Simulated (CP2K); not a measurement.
**GFN1-xTB run of CH6BN (SMILES BCN)**

What is the energy change on altering one bond length of CH6BN at GFN1-xTB? 

The results are computed with CP2K 2026.2.

1 further run of the same task is left out (set aside as unsound or not needed).

## 1. The structure to begin with

CH6BN has 9 atoms, charge 0, and is taken as a singlet. SMILES: `BCN`. The coordinates come from a GFN2-xTB relaxation. This is one conformer, not always the lowest.

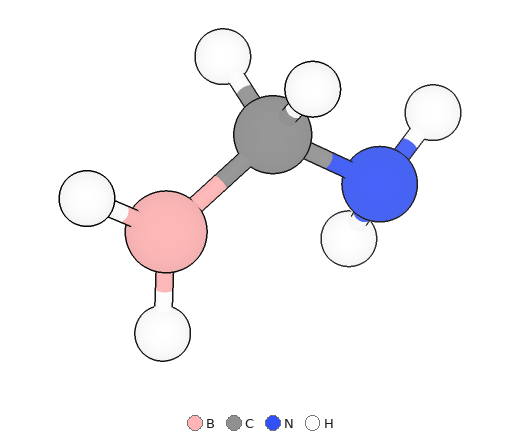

Viewed from a chosen angle; boron pink, carbon grey, nitrogen blue, hydrogen white.

## 2. A single-point energy at GFN1-xTB

molecule.xyz

```xyz
9

B      0.406160     1.260200    -0.119730
C      0.276860    -0.297760    -0.244710
N     -0.565650    -0.969050     0.740080
H      1.187590     1.805460    -0.795760
H     -0.291610     1.870530     0.589760
H     -0.066490    -0.479930    -1.284030
H      1.262040    -0.776220    -0.197140
H     -0.759170    -1.926410     0.465320
H     -1.449720    -0.486820     0.846210
```

run.inp

```
&GLOBAL
  PROJECT_NAME run
  RUN_TYPE ENERGY
  PRINT_LEVEL MEDIUM
&END GLOBAL
&FORCE_EVAL
  METHOD QUICKSTEP
  &DFT
    &QS
      METHOD XTB
      EPS_DEFAULT 1.0E-10
      &XTB
        GFN_TYPE 1
        CHECK_ATOMIC_CHARGES F
      &END XTB
    &END QS
    # cluster boundary conditions
    &POISSON
      PERIODIC NONE
      POISSON_SOLVER ANALYTIC
    &END POISSON
    &SCF
      SCF_GUESS ATOMIC
      EPS_SCF 1.0E-07
      MAX_SCF 80
      &DIAGONALIZATION
        ALGORITHM STANDARD
      &END DIAGONALIZATION
      &MIXING
        METHOD BROYDEN_MIXING
        ALPHA 0.4
        NBUFFER 8
      &END MIXING
    &END SCF
    # extra output
    &PRINT
      &MOMENTS
        PERIODIC F
        REFERENCE COM
        MAX_MOMENT 1
      &END MOMENTS
      &MO ON
        ENERGIES T
        OCCUPATION_NUMBERS T
        NDIGITS 6
        &EACH
          QS_SCF 0
        &END EACH
        ADD_LAST NUMERIC
      &END MO
      &HIRSHFELD OFF
      &END HIRSHFELD
    &END PRINT
  &END DFT
  # structure
  &SUBSYS
    # vacuum box
    &CELL
      ABC 18.7 19.8 18.1
      PERIODIC NONE
    &END CELL
    &TOPOLOGY
      COORD_FILE_NAME molecule.xyz
      COORD_FILE_FORMAT XYZ
      &CENTER_COORDINATES
      &END CENTER_COORDINATES
    &END TOPOLOGY
  &END SUBSYS
&END FORCE_EVAL
```

The run is started by

```console
$ OMP_NUM_THREADS=1 cp2k.psmp -i run.inp -o run.out
```

Output:

```text
CP2K| version string:                                       CP2K version 2026.2
 CP2K| Input file name                                                   run.inp

 GLOBAL| Basis set file name                                           BASIS_SET
 GLOBAL| Potential file name                                           POTENTIAL
 GLOBAL| Coordinate file name                                       molecule.xyz
 GLOBAL| Method name                                                        CP2K
 GLOBAL| Project name                                                        run
 GLOBAL| Run type                                                         ENERGY
 GLOBAL| FFT library                                                       FFTW3
 GLOBAL| Diagonalization library                                       ScaLAPACK
 GLOBAL| Global print level                                               MEDIUM
 GLOBAL| Total number of message passing processes                             1
 GLOBAL| Number of threads for this process                                    1
 GLOBAL| CPU model name                                                  UNKNOWN

 CELL| Volume [angstrom^3]:                                          6701.706000
 CELL| Vector a [angstrom]:      18.700     0.000     0.000   |a| =    18.700000
 CELL| Vector b [angstrom]:       0.000    19.800     0.000   |b| =    19.800000
 CELL| Vector c [angstrom]:       0.000     0.000    18.100   |c| =    18.100000
 CELL| Angle (b,c), alpha [degree]:                                    90.000000
 CELL| Angle (a,c), beta  [degree]:                                    90.000000
 CELL| Angle (a,b), gamma [degree]:                                    90.000000
 CELL| Numerically orthorhombic:                                             YES
 CELL| Periodicity                                                          NONE

 GENERATE|  Preliminary Number of Bonds generated:                             0
 GENERATE|  Achieved consistency in connectivity generation.

 xTB| Parameter file                                             xTB1_parameters
 xTB| Basis expansion STO-NG                                                   6
 xTB| Basis expansion STO-NG for Hydrogen                                      4
 xTB| Repulsive pair potential accuracy                               0.1000E-09
 xTB| Repulsive enhancement factor                                      0.000000
 xTB| Halogen interaction potential                                            T
 xTB| Halogen interaction potential cutoff radius                         20.000
 xTB| Nonbonded interactions                                                   F
 xTB| vdW potential type:                                              DFTD3(BJ)
 xTB| D3 Dispersion: Parameter                                         dftd3.dat
 xTB| Huckel constants ks kp kd                        1.850     2.250     2.000
 xTB| Huckel constants ksp k2sh                                  2.080     2.850
 xTB| Mataga-Nishimoto exponent                                            2.000
 xTB| Repulsion potential exponent                                         1.500
 xTB| Coordination number scaling kcn(s) kcn(p) kc     0.006    -0.003    -0.005
 xTB| Electronegativity scaling                                           -0.007
 xTB| Halogen potential scaling kxr kx2                          1.300     0.440
 xTB| SCC mixer:                                                       AUTO
 xTB| tblite accuracy:                                                 1.000E+00
 xTB| tblite SCC mixer damping:                                            0.400
 xTB| tblite SCC mixer iterations:                                           250
 xTB| tblite SCC mixer memory:                                               250
 xTB| tblite SCC mixer solver:                                         GVD
 xTB| tblite SCC mixer omega0:                                         1.000E-02
 xTB| tblite SCC mixer min weight:                                     1.000E+00
 xTB| tblite SCC mixer max weight:                                     1.000E+05
 xTB| tblite SCC mixer weight factor:                                  1.000E-02

 vdW POTENTIAL|                                                   Pair Potential
 vdW POTENTIAL|          DFT-D3 (Version 3.1)
 vdW POTENTIAL|          Potential Form: S. Grimme et al, JCP 132: 154104 (2010)
 vdW POTENTIAL|          BJ Damping: S. Grimme et al, JCC 32: 1456 (2011)
 vdW POTENTIAL|          Cutoff Radius [Bohr]:                             15.00
 vdW POTENTIAL|          s6 Scaling Factor:                               1.0000
 vdW POTENTIAL|          a1 Damping Factor:                               0.6300
 vdW POTENTIAL|          s8 Scaling Factor:                               2.4000
 vdW POTENTIAL|          a2 Damping Factor:                               5.0000
 vdW POTENTIAL|          Cutoff for CN calculation:                   0.1000E-05

 ATOMIC KIND INFORMATION

  1. Atomic kind: B                                     Number of atoms:       1

     Orbital Basis Set                                              Boron_STO-6G

       Number of orbital shell sets:                                           2
       Number of orbital shells:                                               2
       Number of primitive Cartesian functions:                               12
       Number of Cartesian basis functions:                                    4
       Number of spherical basis functions:                                    4
       Norm type:                                                              2

[... 115 lines left out ...]
  Step     Update method      Time    Convergence         Total energy    Change
[... 50 lines left out ...]
    50 Broy./Diag. 0.40E+00    0.0     0.00000397        -9.9088254468 -1.03E-07
    51 Broy./Diag. 0.40E+00    0.0     0.00000026        -9.9088256446 -1.98E-07
    52 Broy./Diag. 0.40E+00    0.0     0.00000081        -9.9088257047 -6.02E-08
    53 Broy./Diag. 0.40E+00    0.0     0.00000064        -9.9088257621 -5.73E-08
    54 Broy./Diag. 0.40E+00    0.0     0.00000031        -9.9088257289  3.31E-08
    55 Broy./Diag. 0.40E+00    0.0     0.00000042        -9.9088257658 -3.68E-08
    56 Broy./Diag. 0.40E+00    0.0     0.00000005        -9.9088258597 -9.39E-08

  *** SCF run converged in    56 steps ***

  Core Hamiltonian energy:                                    -10.04639136818123
  Repulsive potential energy:                                   0.11921762623291
  Electronic energy:                                            0.02004823410018
  DFTB3 3rd order energy:                                       0.00019513253020
  Dispersion energy:                                           -0.00189548434309
  Correction for halogen bonding:                               0.00000000000000

  Total energy:                                                -9.90882585966104

 MULLIKEN POPULATION ANALYSIS

  # Atom   Element   Kind        Atomic population                    Net charge
       1     B          1                 2.796478                      0.203522
       2     C          2                 3.983827                      0.016173
       3     N          3                 5.493531                     -0.493531
[... 5 lines of this table left out ...]
       9     H          4                 0.811626                      0.188374
 # Total charge                          18.000000                      0.000000

 TB_DIPOLE| Dipole type                                             non-periodic
 TB_DIPOLE| Ref. Point [Bohr]      17.83195139      18.60599884      17.76930058
 TB_DIPOLE| Moment [a.u.]          -0.16868460      -0.12810851      -0.31554167
 TB_DIPOLE| Moment [Debye]         -0.42875344      -0.32561932      -0.80202685
 TB_DIPOLE| Derivative [a.u.]       0.00000000       0.00000000       0.00000000

 MO| EIGENVALUES AND OCCUPATION NUMBERS
 MO|
 MO|  Index      Eigenvalue [a.u.]        Eigenvalue [eV]             Occupation
 MO|      1              -0.740839             -20.159253               2.000000
 MO|      2              -0.618220             -16.822614               2.000000
 MO|      3              -0.568767             -15.476942               2.000000
[... 5 lines of this table left out ...]
 MO|      9              -0.395461             -10.761051               2.000000
 MO| Sum:                                                              18.000000
 MO| E(Fermi):           -0.395461 a.u.        -10.761051 eV

 ENERGY| Total FORCE_EVAL ( QS ) energy [hartree]             -9.908825859661041

 MEMORY| Estimated peak process memory [MiB]                                 152

 -------------------------------------------------------------------------------
 ----                             MULTIGRID INFO                            ----
 -------------------------------------------------------------------------------
 total grid count     :          2756              cutoff [a.u.]            1.00

 -------------------------------------------------------------------------------
 -                                                                             -
 -                                T I M I N G                                  -
 -                                                                             -
 -------------------------------------------------------------------------------
 SUBROUTINE                       CALLS  ASD         SELF TIME        TOTAL TIME
                                MAXIMUM       AVERAGE  MAXIMUM  AVERAGE  MAXIMUM
 CP2K                                 1  1.0    0.007    0.007    0.201    0.201
 qs_init_subsys                       1  2.0    0.003    0.003    0.107    0.107
 qs_dispersion_pairpot_init           1  3.0    0.093    0.093    0.093    0.093
 qs_energies                          1  2.0    0.000    0.000    0.084    0.084
 scf_env_do_scf                       1  3.0    0.000    0.000    0.079    0.079
 scf_env_do_scf_inner_loop           56  4.0    0.003    0.003    0.079    0.079
 qs_scf_new_mos                      56  5.0    0.001    0.001    0.055    0.055
 calculate_dm_sparse                 57  6.0    0.000    0.000    0.034    0.034
 cp_dbcsr_plus_fm_fm_t               57  7.0    0.001    0.001    0.034    0.034
 dbcsr_multiply_generic              57  8.0    0.002    0.002    0.027    0.027
 qs_ks_update_qs_env                 56  5.0    0.000    0.000    0.015    0.015
 rebuild_ks_matrix                   56  6.0    0.000    0.000    0.013    0.013
 build_gfn1_xtb_ks_matrix            56  7.0    0.001    0.001    0.013    0.013
 eigensolver                         57  6.0    0.004    0.004    0.012    0.012
 copy_dbcsr_to_fm                    58  6.0    0.001    0.001    0.011    0.011
 -------------------------------------------------------------------------------

 -------------------------------------------------------------------------------
```

Wall time 0.58 s (1 thread of Arm Neoverse N1, shared host); peak memory 0.15 GiB.

[end of part 1 of 2]
